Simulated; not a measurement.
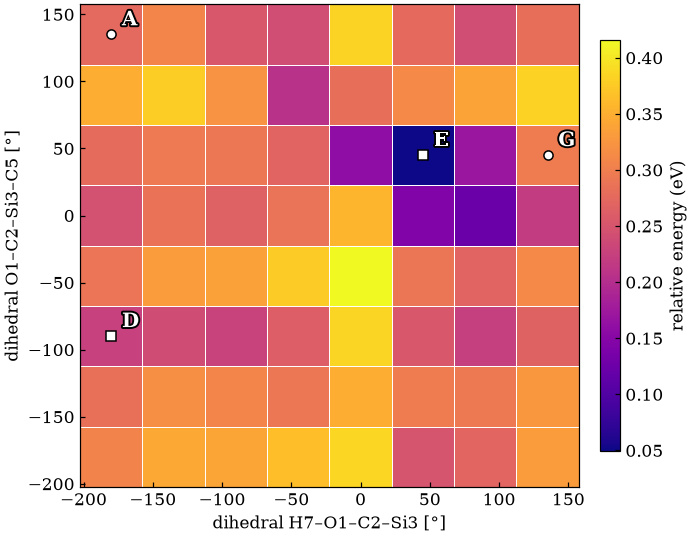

C₂H₅ClOSSi, SMILES OC[Si]1(Cl)CS1. Coordinates scanned: (1) dihedral H7–O1–C2–Si3; (2) dihedral O1–C2–Si3–C5. Nothing is relaxed (all other coordinates rigid). The grid has 8 × 8 points. Points are written as (first, second). Energies: eV, counted from the relaxed molecule at the same level. Energies and slopes of some neighbouring points disagree (a jump in structure or state, or too coarse a mesh). These are results of an electronic-structure code, RKS r2SCAN-D4/def2-SVP, not measurements.

Drawn: one coloured cell a grid point, lettered points.

Is G the lowest point of the computed grid?

No. G lies 0.248 eV above the lowest grid point, which is at (45°, 45°).

Rank the lettered points by energy, lowest first.

E (0.050 eV), D (0.225 eV), A (0.274 eV), G (0.298 eV).

The run behind this (11 atoms in its input) took 15 min of wall time on one thread of Arm Neoverse V1. The host was shared, so the time is rough. The program was a development build.
